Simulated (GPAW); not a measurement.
**Screening of a field by Cr2CCl2 MXene monolayer**

How does Cr2CCl2 MXene monolayer screen a perpendicular field?

Main program and level: GPAW 26.7.0; GPAW, PAW setups; layer in a repeated cell with vacuum, relaxation of atoms and in-plane cell, in the first sound run; inputs show where later runs differ.

## (1) Set-up

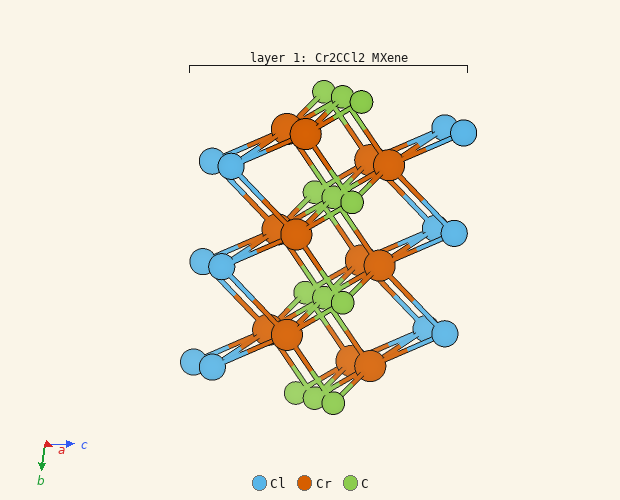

Start, viewed from the side, with the c axis across the page; chlorine blue, chromium orange, carbon green. 2×3×1 cells are drawn. Some periodic images of atoms are drawn too.

The cell holds 5 atoms: 2 Cl, 2 Cr and 1 C. Its edges and angles: a = 2.836 Å, b = 2.836 Å, c = 21.385 Å, α = 90.0°, β = 90.0°, γ = 120.0°. Vacuum lies along c.

## (2) Relaxation

The atoms are relaxed first, since the surface dipole, and with it the work function, follows the positions of the outer layers.

run.py

```python
import json
import numpy as np
from ase import Atoms
from ase.filters import FrechetCellFilter
from ase.optimize import BFGS
from gpaw import GPAW, PW

slab = Atoms(
    ['Cl', 'Cr', 'C', 'Cr', 'Cl'],
    positions=[
        [-0.00000, 1.63735, 8.00000],
        [1.41799, 0.81868, 9.57370],
        [0.00000, 0.00000, 10.69270],
        [-0.00000, 1.63735, 11.81170],
        [1.41799, 0.81868, 13.38539]],
    cell=[[2.83598, 0.0, 0.0], [-1.41799, 2.45603, 0.0], [0.0, 0.0, 21.3854]],
    pbc=[True, True, True],
    magmoms=[0.0, 2.0, 0.0, 2.0, 0.0])

slab.calc = GPAW(mode=PW(600), xc='PBE', kpts={'size': (12, 12, 1), 'gamma': True},
                 occupations={'name': 'fermi-dirac', 'width': 0.05}, nbands='160%',
                 convergence={'density': 1e-05}, maxiter=200,
                 symmetry={'tolerance': 1e-3}, txt='slab.txt')
result = {}
# The in-plane cell is free; stress needs a cell that repeats along all three vectors
path = []
opt = BFGS(FrechetCellFilter(slab, mask=[1, 1, 0, 0, 0, 1]), maxstep=0.2)
opt.attach(lambda: path.append((slab.get_potential_energy(), slab.positions.tolist(), slab.get_forces().tolist())))
result['relaxed'] = bool(opt.run(fmax=0.02, steps=45))
result['path'] = path
result['cell'] = slab.cell.tolist()
print('in-plane lattice', slab.cell.cellpar().round(4)[[0, 1, 5]])
energy = slab.get_potential_energy()
fermi = slab.calc.get_fermi_level()
v = slab.calc.get_electrostatic_potential().mean((0, 1)) - fermi
n = slab.calc.get_pseudo_density().mean((0, 1))
L = slab.cell[2, 2]
z = np.arange(len(v)) * L / len(v)
low, high = slab.positions[:, 2].min(), slab.positions[:, 2].max()
below, above = np.interp([low - 5.8, high + 5.8], z, v)
slopes = [np.interp(x, z, np.gradient(v, z)) for x in (low - 5.8, high + 5.8)]
eps = np.array([[slab.calc.get_eigenvalues(k, s) for k in range(len(slab.calc.get_ibz_k_points()))]
                for s in range(slab.calc.get_number_of_spins())]) - fermi
top, bottom = eps[eps < 0].max(), eps[eps > 0].min()
dipole = slab.get_dipole_moment()[2]
print(f'energy {energy:.4f} eV, Fermi level {fermi:.4f} eV, dipole {dipole:.5f} e A')
print(f'potential 5.8 A off the faces, from the Fermi level: lower {below:.4f} eV, upper {above:.4f} eV')
print(f'slope of the potential there: lower {slopes[0]:.5f}, upper {slopes[1]:.5f} eV/A')
print(f'nearest levels on the mesh: {top:.4f} and {bottom:.4f} eV')
print('magnetic moment', round(slab.get_magnetic_moment(), 3))
result.update(energy=energy, fermi=fermi, dipole=dipole, below=below, above=above, slopes=slopes, edges=[top, bottom],
              z=z.tolist(), v=v.tolist(), n=n.tolist(), positions=slab.positions.tolist(),
              forces=slab.get_forces(apply_constraint=False).tolist(), moments=slab.get_magnetic_moments().tolist())
json.dump(result, open('result.json', 'w'))
```

On the command line:

```sh
OMP_NUM_THREADS=1 OPENBLAS_NUM_THREADS=1 python run.py
```

The program printed:

```text
Step          Energy          fmax
BFGS:    0      -31.706008        3.037576
BFGS:    1      -32.156775        2.714488
BFGS:    2      -33.006361        1.733991
BFGS:    3      -33.251653        1.166885
BFGS:    4      -33.357170        1.249640
BFGS:    5      -33.521224        1.102817
BFGS:    6      -33.637256        0.727903
BFGS:    7      -33.680259        0.455278
BFGS:    8      -33.688908        0.471799
BFGS:    9      -33.717796        0.336867
BFGS:   10      -33.735736        0.415834
BFGS:   11      -33.487808        2.325618
BFGS:   12      -33.757713        0.272214
BFGS:   13      -33.761935        0.040465
BFGS:   14      -33.761963        0.035305
BFGS:   15      -33.761957        0.030792
BFGS:   16      -33.761934        0.029960
BFGS:   17      -33.761878        0.026494
BFGS:   18      -33.761883        0.026766
BFGS:   19      -33.761902        0.029435
BFGS:   20      -33.761800        0.020259
BFGS:   21      -33.761805        0.007256
in-plane lattice [  3.178   3.178 120.   ]
energy -33.7467 eV, Fermi level -0.4179 eV, dipole 0.00019 e A
potential 5.8 A off the faces, from the Fermi level: lower 5.2039 eV, upper 5.2042 eV
slope of the potential there: lower -0.00012, upper -0.00003 eV/A
nearest levels on the mesh: -0.0251 and 0.0107 eV
magnetic moment 3.262
```

It took 60 min on 1 thread of Arm Neoverse V1, shared host; peak memory 0.68 GiB.

This step gave:

| Property | Result |
| --- | --- |
| dipole along the normal | 1.93e-4 e·Å |
| levels nearest the Fermi level on the mesh | -0.02512, 0.01072 eV from the Fermi level |
| site moments | 0.002960, 1.621, -0.09347, 1.621, 0.002960 μB |
| sum of the site moments | 3.154 μB |

The electrostatic potential energy of an electron (without an applied field's), less the Fermi level, planar mean oscillates, so the rows of the table below give means over windows of 1.37 Å about each position, cut where the curve ends. Its maxima inside the range that stand out by 2 % of the span (Å: eV): 8.9: -2.97, 10.3: -10.3, 11.1: -10.3, 12.5: -2.97. Its minima: 8.1: -18.9, 9.8: -14.7, 10.7: -13.3, 11.6: -14.7, 13.3: -18.9.

The electrostatic potential energy of an electron (without an applied field's), less the Fermi level, planar mean by z; means over each step:

| z (Å) | electrostatic potential energy of an electron (without an applied field's), less the Fermi level, planar mean (eV) |
| --- | --- |
| 0.69 | 5.20 |
| 2.06 | 5.20 |
| 3.43 | 5.20 |
| 4.79 | 5.20 |
| 6.17 | 5.05 |
| 7.54 | -4.89 |
| 8.91 | -7.68 |
| 10.28 | -12.4 |
| 11.65 | -10.8 |
| 13.02 | -10.2 |
| 14.39 | 2.67 |
| 15.76 | 5.18 |
| 17.12 | 5.20 |
| 18.50 | 5.20 |
| 19.86 | 5.20 |
| 21.23 | 5.20 |

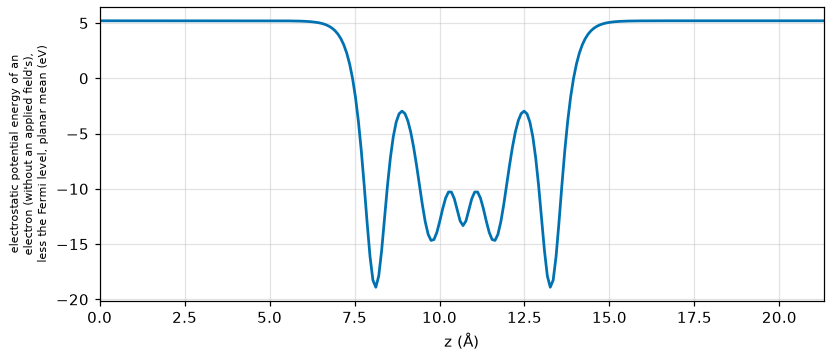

Electrostatic potential energy of an electron (without an applied field's), less the Fermi level, planar mean, plotted against z.

The pseudo valence density, planar mean oscillates, so the rows of the table below give means over windows of 2 Å about each position, cut where the curve ends. Its maxima inside the range that stand out by 2 % of the span (Å: e/Å³): 7.9: 0.529, 8.4: 0.570, 9.8: 0.610, 10.8: 0.621, 11.6: 0.610, 13.0: 0.570, 13.5: 0.529. Its minima: 8.0: 0.505, 9.1: 0.313, 10.1: 0.578, 11.3: 0.578, 12.3: 0.313, 13.3: 0.505.

The pseudo valence density, planar mean by z; means over each step:

| z (Å) | pseudo valence density, planar mean (e/Å³) |
| --- | --- |
| 4 | 1.5e-5 |
| 6 | 0.0114 |
| 8 | 0.405 |
| 10 | 0.535 |
| 12 | 0.484 |
| 14 | 0.277 |
| 16 | 0.00142 |
| 18 | 2.1e-6 |

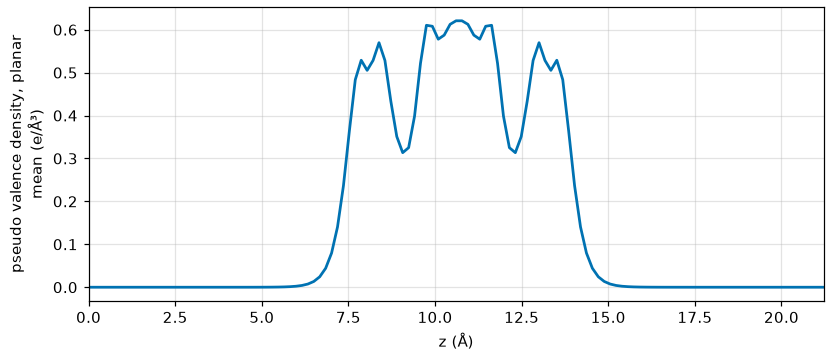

Pseudo valence density, planar mean, plotted against z.

Site moment by atom:

| atom | site moment (μB) |
| --- | --- |
| Cl1 | 0.00 |
| Cr2 | 1.62 |
| C3 | -0.09 |
| Cr4 | 1.62 |
| Cl5 | 0.00 |

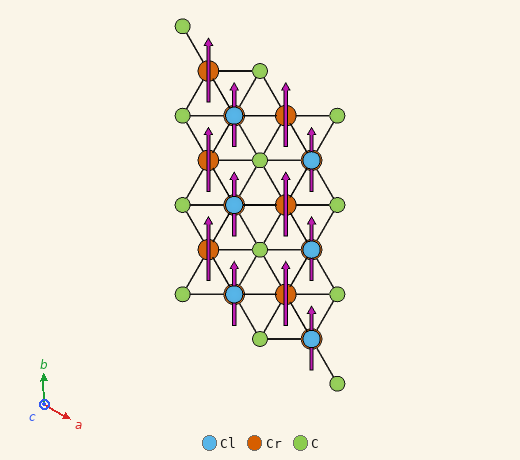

Site moment as arrows, the longest 1.62 μB. Up and down stand for the sign. Arrows give size and sign along the axis of quantisation, drawn up and down the page. 2×3×1 cells are drawn. Some periodic images of atoms are drawn too.

The relaxation lowered the energy of the cell by 2.07 eV (energies extrapolated to zero smearing; the optimiser's log prints free energies). The largest force left on a free atom is 0.0073 eV/Å.

## (3) The slab's potential

The work function is the vacuum plateau of the electrostatic potential less the Fermi level; a dipole layer lets the two faces have plateaus of their own.

This step: GPAW, PAW setups; slab in vacuum (GPAW 26.7.0).

The cell differs from the one that the last finished run ended in (c 21.385 → 21.166 Å).

run.py, as its differences from that of step 2:

```diff
@@ -3,4 +3,2 @@
 from ase import Atoms
-from ase.filters import FrechetCellFilter
-from ase.optimize import BFGS
 from gpaw import GPAW, PW
@@ -10,24 +8,17 @@
     positions=[
-        [-0.00000, 1.63735, 8.00000],
-        [1.41799, 0.81868, 9.57370],
-        [0.00000, 0.00000, 10.69270],
-        [-0.00000, 1.63735, 11.81170],
-        [1.41799, 0.81868, 13.38539]],
-    cell=[[2.83598, 0.0, 0.0], [-1.41799, 2.45603, 0.0], [0.0, 0.0, 21.3854]],
-    pbc=[True, True, True],
+        [-0.00000, 1.83484, 8.00000],
+        [1.58902, 0.91743, 9.65187],
+        [-0.00000, -0.00000, 10.58319],
+        [-0.00000, 1.83484, 11.51451],
+        [1.58902, 0.91743, 13.16637]],
+    cell=[[3.17805, -0.0, 0.0], [-1.58902, 2.75227, 0.0], [0.0, 0.0, 21.1664]],
+    pbc=[True, True, False],
     magmoms=[0.0, 2.0, 0.0, 2.0, 0.0])
 
-slab.calc = GPAW(mode=PW(600), xc='PBE', kpts={'size': (12, 12, 1), 'gamma': True},
+slab.calc = GPAW(mode=PW(500), xc='PBE', kpts={'size': (12, 12, 1), 'gamma': True},
                  occupations={'name': 'fermi-dirac', 'width': 0.05}, nbands='160%',
                  convergence={'density': 1e-05}, maxiter=200,
+                 poissonsolver={'dipolelayer': 'xy'},
                  symmetry={'tolerance': 1e-3}, txt='slab.txt')
 result = {}
-# The in-plane cell is free; stress needs a cell that repeats along all three vectors
-path = []
-opt = BFGS(FrechetCellFilter(slab, mask=[1, 1, 0, 0, 0, 1]), maxstep=0.2)
-opt.attach(lambda: path.append((slab.get_potential_energy(), slab.positions.tolist(), slab.get_forces().tolist())))
-result['relaxed'] = bool(opt.run(fmax=0.02, steps=45))
-result['path'] = path
-result['cell'] = slab.cell.tolist()
-print('in-plane lattice', slab.cell.cellpar().round(4)[[0, 1, 5]])
 energy = slab.get_potential_energy()
```

The program printed:

```text
energy -33.7125 eV, Fermi level -0.3679 eV, dipole -0.00004 e A
potential 5.8 A off the faces, from the Fermi level: lower 5.2001 eV, upper 5.2076 eV
slope of the potential there: lower -0.00009, upper 0.00009 eV/A
nearest levels on the mesh: -0.0248 and 0.0102 eV
magnetic moment 3.261
```

Run time: 2.7 min. Hardware: 1 thread; peak memory 0.33 GiB.

This step gave:

- dipole along the normal: -4.40e-5 e·Å
- levels nearest the Fermi level on the mesh: -0.02484, 0.01016 eV from the Fermi level
- upper work function: 5.208 eV
- lower work function: 5.200 eV
- site moments: 0.002908, 1.620, -0.09344, 1.620, 0.002908 μB
- sum of the site moments: 3.153 μB

The electrostatic potential energy of an electron (without an applied field's), less the Fermi level, planar mean oscillates, so the rows of the table below give means over windows of 1.42 Å about each position, cut where the curve ends. Its maxima inside the range that stand out by 2 % of the span (Å: eV): 8.8: -2.97, 10.2: -10.2, 11.0: -10.2, 12.4: -2.97. Its minima: 8.0: -18.8, 9.6: -14.7, 10.6: -13.3, 11.5: -14.7, 13.1: -18.8.

The electrostatic potential energy of an electron (without an applied field's), less the Fermi level, planar mean by z; means over each step:

| z (Å) | electrostatic potential energy of an electron (without an applied field's), less the Fermi level, planar mean (eV) |
| --- | --- |
| 0.71 | 5.20 |
| 2.13 | 5.20 |
| 3.55 | 5.20 |
| 4.97 | 5.20 |
| 6.39 | 4.71 |
| 7.81 | -8.96 |
| 9.23 | -8.64 |
| 10.65 | -11.6 |
| 12.07 | -8.07 |
| 13.49 | -7.97 |
| 14.91 | 4.89 |
| 16.33 | 5.20 |
| 17.75 | 5.21 |
| 19.17 | 5.21 |
| 20.59 | 5.21 |

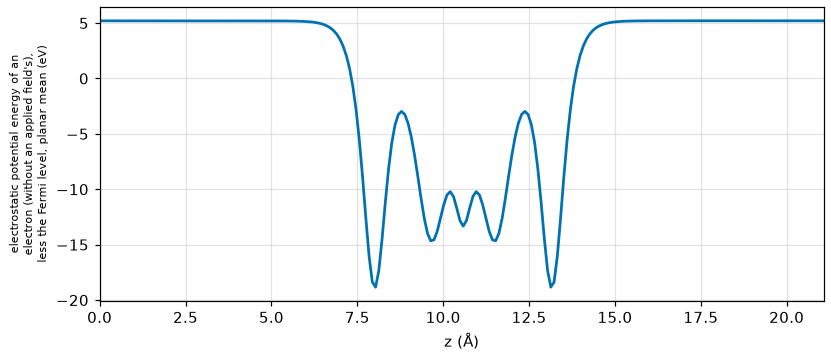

Electrostatic potential energy of an electron (without an applied field's), less the Fermi level, planar mean, plotted against z.

The pseudo valence density, planar mean oscillates, so the rows of the table below give means over windows of 1 Å about each position, cut where the curve ends. Its maxima inside the range that stand out by 2 % of the span (Å: e/Å³): 7.7: 0.529, 8.3: 0.568, 9.6: 0.609, 10.6: 0.621, 11.5: 0.609, 12.9: 0.568, 13.4: 0.529. Its minima: 7.9: 0.505, 9.1: 0.315, 10.0: 0.576, 11.2: 0.576, 12.1: 0.315, 13.2: 0.505.

Pseudo valence density, planar mean against z; means over each step:

| z (Å) | pseudo valence density, planar mean (e/Å³) |
| --- | --- |
| 4 | 8.1e-6 |
| 5 | 2.0e-4 |
| 6 | 0.00601 |
| 7 | 0.155 |
| 8 | 0.516 |
| 9 | 0.391 |
| 10 | 0.594 |
| 11 | 0.603 |
| 12 | 0.411 |
| 13 | 0.514 |
| 14 | 0.227 |
| 15 | 0.0106 |
| 16 | 3.4e-4 |
| 17 | 1.4e-5 |

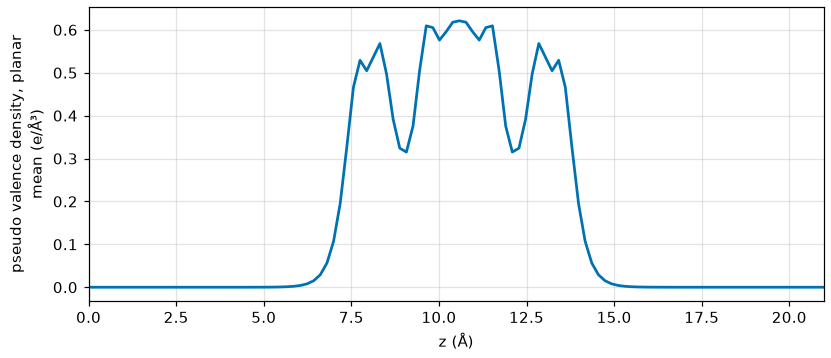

Pseudo valence density, planar mean, plotted against z.

The potential is flat to 8.5e-5 eV/Å where it is read, so the vacuum is wide enough.

## (4) Field on

A uniform field along the normal polarises the slab; the atoms stay fixed, so this is the electronic response alone.

run.py, as its differences from that of step 3:

```diff
@@ -4,2 +4,3 @@
 from gpaw import GPAW, PW
+from gpaw.external import ConstantElectricField
 
@@ -21,2 +22,3 @@
                  poissonsolver={'dipolelayer': 'xy'},
+                 external=ConstantElectricField(-0.2, [0, 0, 1]),
                  symmetry={'tolerance': 1e-3}, txt='slab.txt')
```

The program printed:

```text
energy -33.7194 eV, Fermi level -0.3689 eV, dipole -0.06508 e A
potential 5.8 A off the faces, from the Fermi level: lower 4.5322 eV, upper 5.8786 eV
slope of the potential there: lower -0.00008, upper 0.00007 eV/A
nearest levels on the mesh: -0.0245 and 0.0104 eV
magnetic moment 3.261
```

Run time: 22 min. Hardware: 1 thread; peak memory 0.65 GiB.

Numbers from this step:

```yaml
dipole_along_the_normal: -0.06508 e·Å
levels_nearest_the_fermi_level_on_the_mesh: -0.02448, 0.01044 eV from the Fermi level
site_moments: 0.002438, 1.616, -0.09345, 1.625, 0.003372 μB
potential_below_the_slab_the_applied_field_s_own_ramp_left_out: 4.532 eV from the Fermi level
potential_above_the_slab_the_applied_field_s_own_ramp_left_out: 5.879 eV from the Fermi level
```

The electrostatic potential energy of an electron (without an applied field's), less the Fermi level, planar mean oscillates, so the rows of the table below give means over windows of 1.42 Å about each position, cut where the curve ends. Its maxima inside the range that stand out by 2 % of the span (Å: eV): 8.8: -3.30, 10.2: -10.3, 11.0: -10.1, 12.4: -2.63. Its minima: 8.0: -19.3, 9.6: -14.8, 10.6: -13.3, 11.5: -14.5, 13.1: -18.4.

Electrostatic potential energy of an electron (without an applied field's), less the Fermi level, planar mean against z; means over each step:

| z (Å) | electrostatic potential energy of an electron (without an applied field's), less the Fermi level, planar mean (eV) |
| --- | --- |
| 0.71 | 4.62 |
| 2.13 | 4.53 |
| 3.55 | 4.53 |
| 4.97 | 4.53 |
| 6.39 | 4.06 |
| 7.81 | -9.47 |
| 9.23 | -8.89 |
| 10.65 | -11.6 |
| 12.07 | -7.79 |
| 13.49 | -7.43 |
| 14.91 | 5.55 |
| 16.33 | 5.88 |
| 17.75 | 5.88 |
| 19.17 | 5.88 |
| 20.59 | 5.82 |

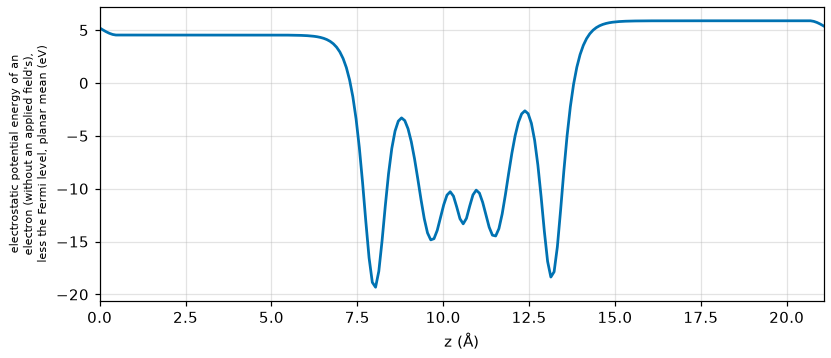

Electrostatic potential energy of an electron (without an applied field's), less the Fermi level, planar mean, plotted against z.

The dipole is now -0.0651 e Å, against -4.4e-5 in the run without a field.

## (5) In a field

run.py, as its differences from that of step 4:

```diff
@@ -22,3 +22,3 @@
                  poissonsolver={'dipolelayer': 'xy'},
-                 external=ConstantElectricField(-0.2, [0, 0, 1]),
+                 external=ConstantElectricField(-0.1, [0, 0, 1]),
                  symmetry={'tolerance': 1e-3}, txt='slab.txt')
```

The program printed:

```text
energy -33.7145 eV, Fermi level -0.3682 eV, dipole -0.03253 e A
potential 5.8 A off the faces, from the Fermi level: lower 4.8678 eV, upper 5.5407 eV
slope of the potential there: lower -0.00008, upper 0.00007 eV/A
nearest levels on the mesh: -0.0245 and 0.0104 eV
magnetic moment 3.261
```

Elapsed: 17 min, on 1 thread; peak memory 0.66 GiB.

This step gave:

* dipole along the normal: -0.03253 e·Å
* levels nearest the Fermi level on the mesh: -0.02445, 0.01044 eV from the Fermi level
* site moments: 0.002677, 1.618, -0.09345, 1.622, 0.003143 μB
* potential below the slab, the applied field's own ramp left out: 4.868 eV from the Fermi level
* potential above the slab, the applied field's own ramp left out: 5.541 eV from the Fermi level

The electrostatic potential energy of an electron (without an applied field's), less the Fermi level, planar mean oscillates, so the rows of the table below give means over windows of 1.42 Å about each position, cut where the curve ends. Its maxima inside the range that stand out by 2 % of the span (Å: eV): 8.8: -3.14, 10.2: -10.3, 11.0: -10.2, 12.4: -2.80. Its minima: 8.0: -19.1, 9.6: -14.7, 10.6: -13.3, 11.5: -14.6, 13.1: -18.6.

The electrostatic potential energy of an electron (without an applied field's), less the Fermi level, planar mean by z; means over each step:

| z (Å) | electrostatic potential energy of an electron (without an applied field's), less the Fermi level, planar mean (eV) |
| --- | --- |
| 0.71 | 4.91 |
| 2.13 | 4.87 |
| 3.55 | 4.87 |
| 4.97 | 4.86 |
| 6.39 | 4.38 |
| 7.81 | -9.22 |
| 9.23 | -8.76 |
| 10.65 | -11.6 |
| 12.07 | -7.93 |
| 13.49 | -7.70 |
| 14.91 | 5.22 |
| 16.33 | 5.54 |
| 17.75 | 5.54 |
| 19.17 | 5.54 |
| 20.59 | 5.51 |

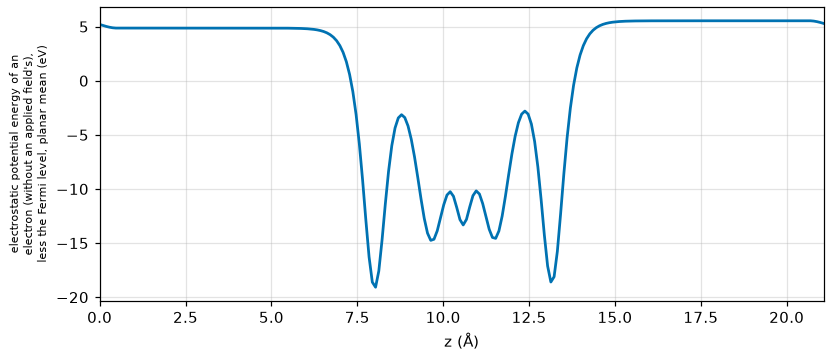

Electrostatic potential energy of an electron (without an applied field's), less the Fermi level, planar mean, plotted against z.

The dipole is now -0.0325 e Å, against -4.4e-5 in the run without a field.

[end of part 1 of 2]

[Logs are printed without paths, hosts, clocks, repeated set-up lines and the standing remarks that a program may print on its own settings, such as how far it seeks lower states.]

[Hosts, paths, dates, database ids (printed as entryN), source tags and the programs' standing remarks are cut or masked in the printed files.]
